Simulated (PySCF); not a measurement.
# AlClF$_{2}$: geometry relaxation

System: AlClF$_{2}$ (alclf2).
Method: PBE0-D3(BJ)/ma-def2-SVP geometry optimisation, gas phase (PySCF 2.14.0).

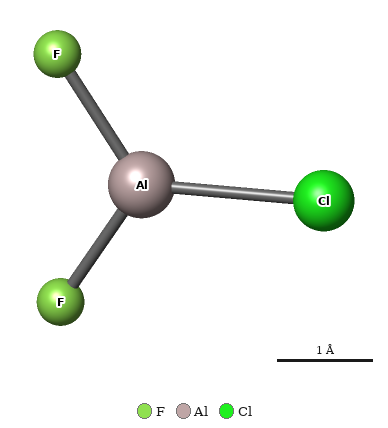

**Figure 1.** The starting structure (ball-and-stick view, seen at a tilt). Sticks mark near contacts. Bond lengths as drawn: Al–Cl 2.01 Å and Al–F 1.64 Å.

## The input
```
{"job": {"xc": "PBE0", "basis": "ma-def2-SVP", "d3": "d3bj", "grid": 1, "kind": "geom"}, "charge": 0, "multiplicity": 1}
F     -1.123261    -1.220098    -0.338428
Al    -0.038734     0.010827    -0.244471
F     -0.670272     1.452453    -0.717180
Cl     1.852736    -0.233636     0.382732
```

The first line tells a small driver script what to run in PySCF; the rest is the geometry in Å.

Launched with:
```bash
OMP_NUM_THREADS=1 python <driver script> task.json out
```

## What the program printed
```
step   0  E = -901.71563879  max force = 0.025223
step   1  E = -901.71806722  max force = 0.003575
step   2  E = -901.71824111  max force = 0.000867
step   3  E = -901.71829632  max force = 0.000849
step   4  E = -901.71792542  max force = 0.005665
step   5  E = -901.71819375  max force = 0.003127
step   6  E = -901.71825899  max force = 0.001950
step   7  E = -901.71829288  max force = 0.000595
step   8  E = -901.71829416  max force = 0.000415
step   9  E = -901.71829387  max force = 0.000418
optimisation converged
```

## Trajectory as extended XYZ (Å, eV, eV/Å), 10 frames, from step=0 to step=9
```
4
Properties=species:S:1:pos:R:3:forces:R:3 step=0 energy=-24536.93233
F    -1.1233   -1.2201   -0.3384   -0.1531  -0.5253   0.0470
Al   -0.0387    0.0108   -0.2445   -1.1711   0.1405  -0.3831
F    -0.6703    1.4525   -0.7172    0.0272   0.5255  -0.0923
Cl    1.8527   -0.2336    0.3827    1.2970  -0.1407   0.4285
4
Properties=species:S:1:pos:R:3:forces:R:3 step=1 energy=-24536.99841
F    -1.0887   -1.3166   -0.3247    0.0372   0.1816  -0.0157
Al   -0.1014    0.0164   -0.2633    0.0617  -0.0277   0.0135
F    -0.6449    1.5183   -0.7136   -0.0339  -0.1838   0.0264
Cl    1.8606   -0.2052    0.3900   -0.0650   0.0300  -0.0243
4
Properties=species:S:1:pos:R:3:forces:R:3 step=2 energy=-24537.00314
F    -1.0826   -1.3085   -0.3186    0.0109  -0.0004   0.0067
Al   -0.0881    0.0134   -0.2595    0.0445  -0.0244   0.0140
F    -0.6794    1.4884   -0.7213   -0.0108  -0.0046  -0.0054
Cl    1.8763   -0.1801    0.3870   -0.0446   0.0294  -0.0154
4
Properties=species:S:1:pos:R:3:forces:R:3 step=3 energy=-24537.00464
F    -1.0517   -1.3301   -0.2968    0.0100  -0.0409   0.0134
Al   -0.0842    0.0111   -0.2585    0.0012  -0.0301   0.0036
F    -0.7208    1.4587   -0.7418   -0.0023   0.0437  -0.0181
Cl    1.8828   -0.1266    0.3844   -0.0089   0.0274   0.0012
4
Properties=species:S:1:pos:R:3:forces:R:3 step=4 energy=-24536.99455
F    -0.7897   -1.4782   -0.1064   -0.0369  -0.2820   0.0677
Al   -0.0687   -0.0035   -0.2534   -0.2110  -0.0484  -0.0652
F    -0.9844    1.1920   -0.9240   -0.0434   0.2508  -0.0850
Cl    1.8679    0.3027    0.3703    0.2913   0.0796   0.0825
4
Properties=species:S:1:pos:R:3:forces:R:3 step=5 energy=-24537.00185
F    -0.9034   -1.4263   -0.1943   -0.0263  -0.1537   0.0078
Al   -0.0762    0.0009   -0.2558   -0.1223  -0.0094  -0.0431
F    -0.8774    1.3182   -0.8465   -0.0040   0.1608  -0.0185
Cl    1.8828    0.1202    0.3836    0.1526   0.0023   0.0539
4
Properties=species:S:1:pos:R:3:forces:R:3 step=6 energy=-24537.00363
F    -0.9028   -1.4321   -0.1924   -0.0056  -0.0786  -0.0038
Al   -0.0800    0.0001   -0.2572   -0.0926  -0.0174  -0.0286
F    -0.8740    1.3248   -0.8457    0.0053   0.1003  -0.0022
Cl    1.8825    0.1201    0.3824    0.0929  -0.0043   0.0345
4
Properties=species:S:1:pos:R:3:forces:R:3 step=7 energy=-24537.00455
F    -0.8999   -1.4401   -0.1894   -0.0045  -0.0159  -0.0181
Al   -0.0861   -0.0014   -0.2591   -0.0291  -0.0024  -0.0095
F    -0.8687    1.3331   -0.8456    0.0057   0.0306   0.0134
Cl    1.8805    0.1213    0.3811    0.0279  -0.0123   0.0141
4
Properties=species:S:1:pos:R:3:forces:R:3 step=8 energy=-24537.00458
F    -0.9003   -1.4426   -0.1889   -0.0022   0.0023  -0.0213
Al   -0.0881   -0.0025   -0.2595   -0.0004   0.0046  -0.0014
F    -0.8661    1.3354   -0.8454    0.0025   0.0117   0.0166
Cl    1.8802    0.1225    0.3809    0.0002  -0.0186   0.0061
4
Properties=species:S:1:pos:R:3:forces:R:3 step=9 energy=-24537.00458
F    -0.9000   -1.4426   -0.1888   -0.0023   0.0031  -0.0215
Al   -0.0881   -0.0023   -0.2595    0.0001   0.0028  -0.0009
F    -0.8664    1.3354   -0.8455    0.0031   0.0120   0.0168
Cl    1.8802    0.1223    0.3809   -0.0009  -0.0178   0.0056
```

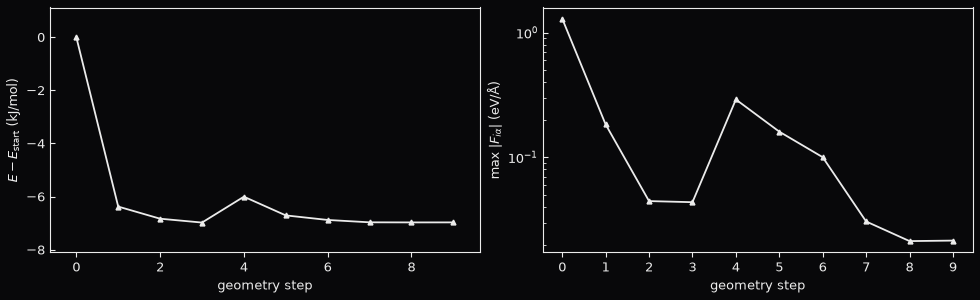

**Figure 2.** Progress of the relaxation, step by step (steps are counted from 0).

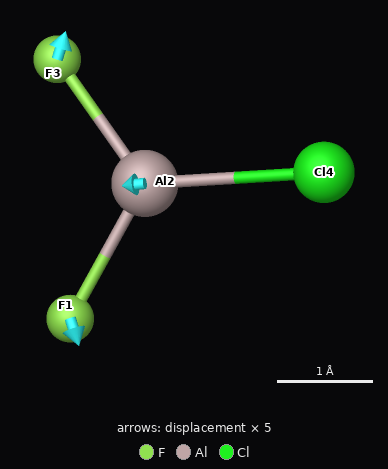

**Figure 3.** The starting structure with the displacements as teal arrows, magnified 5 times (ball-and-stick view, seen at a tilt). The two geometries are laid on each other by the best rigid fit. The atom that moves furthest after the best rigid fit is F3 (0.063 Å). Largest moves by element: F 0.063 Å, Al 0.053 Å, Cl 0.014 Å. Distances before and after: Al2–Cl4 2.008 → 2.074 Å, Al2–F3 1.643 → 1.655 Å. Among the angles that change: F1–Al2–F3 112.8° → 119.2°, F3–Al2–Cl4 124.0° → 120.5°, F1–Al2–Cl4 123.3° → 120.3°. After 9 geometry steps the energy has fallen by 6.97 kJ/mol. Largest force component: 1.3 eV/Å at the start, 0.021 eV/Å at the end. (Atoms are counted from 1 in the order of the input.)

## Summary

| quantity | value |
| --- | --- |
| outcome | converged |
| total energy | −901.718294 hartree |
| dipole moment | 0.51 D |
| point group | C2v |
| hardware | 1 CPU thread, shared host |
| wall time | 14 s |
| peak memory | 0.32 GiB |

Hardware: one thread of Arm Neoverse V1. The machine was shared with other jobs.
